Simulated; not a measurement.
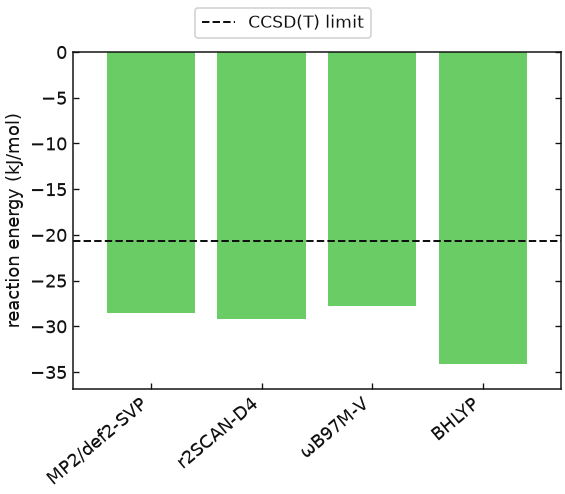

Electronic reaction energy of SnSi₂H₆O₂ ([SiH3][O][Sn][O][SiH3]) [singlet] + C₃H₇Cl (CC(C)Cl) → SnSiH₃OCl ([SiH3][O][Sn][Cl]) [singlet] + C₃H₁₀OSi (CC(C)O[SiH3]) (SMILES in brackets) at several levels (functionals in def2-TZVPP unless a basis is named), isolated molecules at PBE0-D4 triple-zeta geometries, minima by their frequencies, no zero-point or thermal terms. The line is frozen-core CCSD(T) at the basis limit (MP2 extrapolated from triple and quadruple zeta, plus CCSD(T) less MP2 in a smaller set). No dispersion term is added to BHLYP. The distance of MP2/def2-SVP to the limit includes basis error. Core potentials past Kr.

### What range do the values span, the line included?

From −34.2 kJ/mol (BHLYP) to −20.7 kJ/mol (CCSD(T) limit).

### What do zero-point energy and temperature add?

Zero-point change 2.0 kJ/mol; at 298.15 K and 1 bar the CCSD(T) limit plus thermal terms gives an enthalpy of reaction of −19.1 and a free energy of −21.0 kJ/mol (harmonic PBE0-D4 modes, ideal gas).

Caveats: outer-core shells are correlated without core-valence functions, which makes the correlated values less sure; spin-orbit coupling is left out, and with Sn it can shift these values; one conformer of each flexible molecule.
